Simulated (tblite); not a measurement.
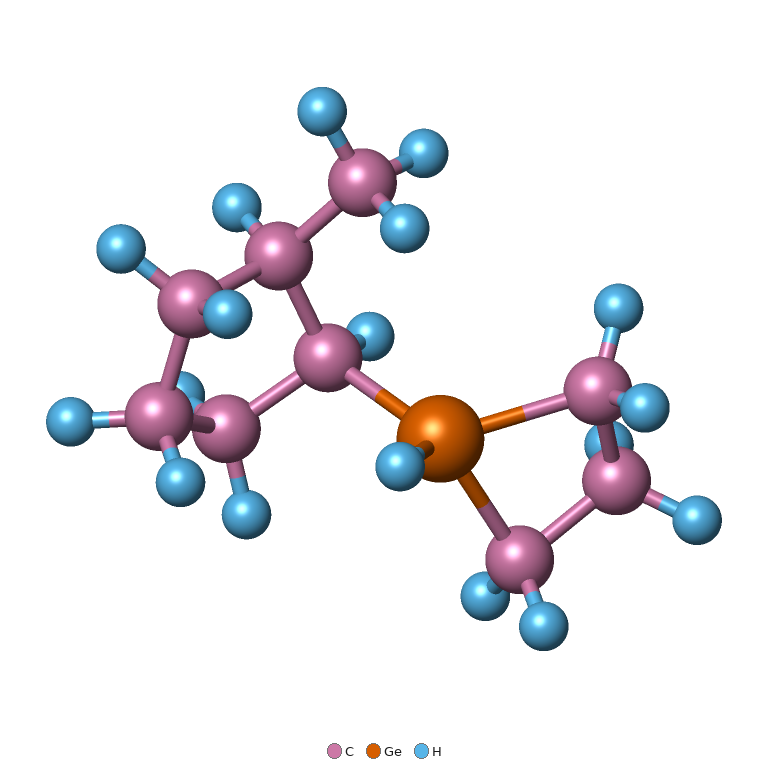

Figure made from data computed with tblite.

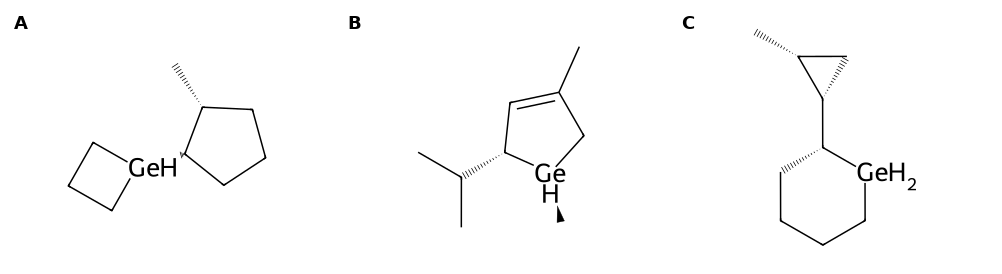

**Which structural formula matches the 3D model?**

A, `C[C@@H]1CCC[C@@H]1[GeH]1[CH2]C[CH2]1`.

Timing: 3 timed runs behind this (inputs of 28 atoms) took 2.8 to 4.5 s of wall time each, on one thread of AMD EPYC. The hosts were shared with other jobs, which can slow a run.
